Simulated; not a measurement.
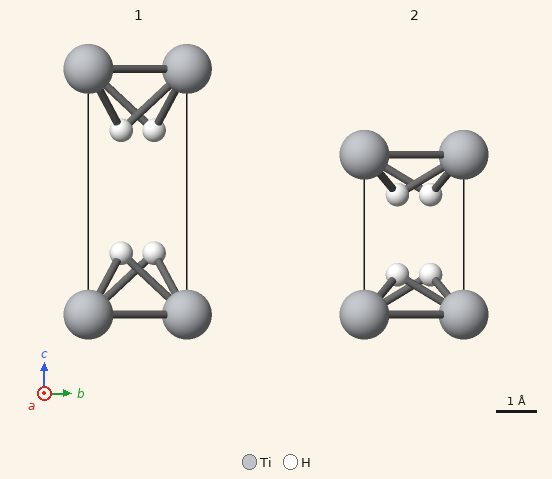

Two geometries of a crystal of TiH4 (a generated structure, set up in P6/mmm) (coarse preliminary run), drawn at one scale. One is the start of a relaxation, the other its converged end. The picture is a ball-and-stick view of the cell of the calculation, seen along the a axis.

Theory: DFT PBE, scalar-relativistic, plane waves, PAW. Settings: plane-wave cutoff 420 eV; k-point mesh 6 × 6 × 4; occupations gaussian; smearing width 0.1 eV; no spin polarisation; cell and atoms relaxed; force threshold 0.04 eV/Å; at most 70 steps.

Question: Which one is relaxed?

Answer: Structure 2 is the relaxed one. No atom moves by more than 0.005 Å relative to the cell. The drawn cell changes as follows: a = b 2.905 → 2.924 Å (+0.7 %), c 6.275 → 4.083 Å (−34.9 %); the volume changes by −34.1 %. Some distances before and after: H–Ti 2.297 → 1.972 Å, Ti–Ti 2.905 → 2.924 Å. Among the angles between lasting bonds that change: Ti–H–Ti 78.5° → 95.7°. The space group stays P6/mmm (No. 191). Over 9 accepted moves (11 points after the start) the energy falls by 348 meV per atom. The largest force component goes from 1.2 to 0.011 eV/Å. Pressure: −16.15 GPa at the start and 0.02 GPa at the end. The line search rejected the trial step at point 9 of the run, counted from 0. The SCF was repeated once at an unchanged geometry on a basis and grid sized afresh for the cell, which shifted the energy by 1.3 meV per atom at most. Cost: 14 s on 1 thread of Arm Neoverse V1, on a shared host, peak memory 0.29 GiB.
